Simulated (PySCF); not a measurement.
Input file:

```
{"job": {"kind": "nmr", "xc": "PBE0", "basis": "pcSseg-1"}, "charge": 0, "multiplicity": 1}
C      2.985285    -1.254269    -0.601655
N      1.606137    -0.945433    -0.395948
C      1.246003    -0.191541     0.543681
Si    -0.580484     0.228791     0.768816
C     -1.756580    -0.784255    -0.350470
Si    -2.249891     0.770717    -1.358280
C     -1.112770     1.800643    -0.201866
H      3.101626    -2.338456    -0.564312
H      3.262221    -0.928366    -1.605601
H      3.657368    -0.787044     0.133503
H      1.988879     0.247984     1.233562
H     -0.874898     0.251342     2.210477
H     -1.255214    -1.555935    -0.926460
H     -2.578703    -1.263493     0.173520
H     -1.837345     0.760063    -2.762726
H     -3.668580     1.130904    -1.265978
H     -0.305441     2.325546    -0.705641
H     -1.636373     2.539120     0.398961
```

Run with:

```sh
OMP_NUM_THREADS=1 python probes_run.py task.json out
```

Geometry: GFN2-xTB.

Computed with PBE0/pcSseg-1, SCF density, gas phase, non-relativistic in PySCF 2.14.0.

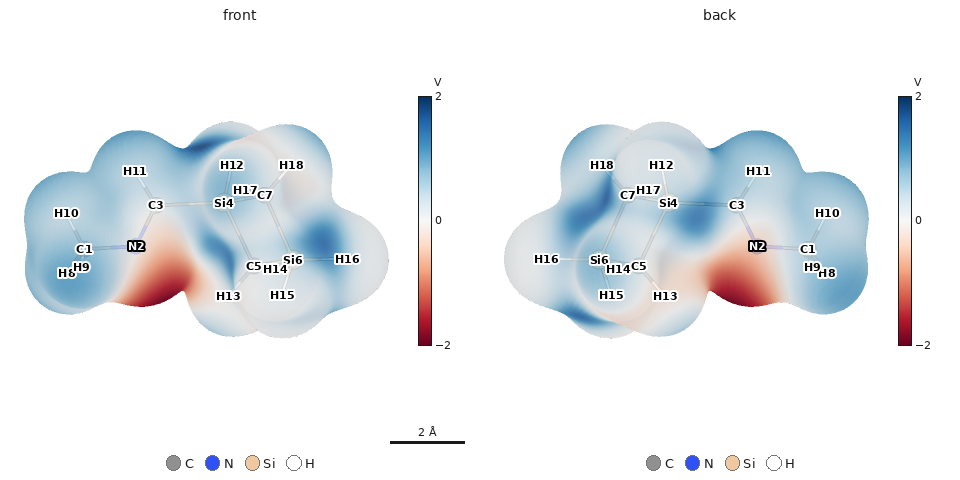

C$_{4}$H$_{11}$NSi$_{2}$ (SMILES C/N=C/[SiH]1C[SiH2]C1). The molecular electrostatic potential painted on the density surface at 0.004 e/bohr³, seen from the front and from behind; the colour scale runs from red (negative) to blue (positive).

Q: Where is the surface potential most negative and most positive?

A: The most negative region (about −1.9 V) lies over N2, the most positive (about +1.7 V) over Si4. N2 is a likely acceptor of a hydrogen bond.

The PBE0/pcSseg-1 NMR shielding run behind this (18 atoms in its input) took 25 s (wall time) on one thread of AMD EPYC 9R45, with a peak memory of 0.85 GiB. The host was shared, so the time is rough.
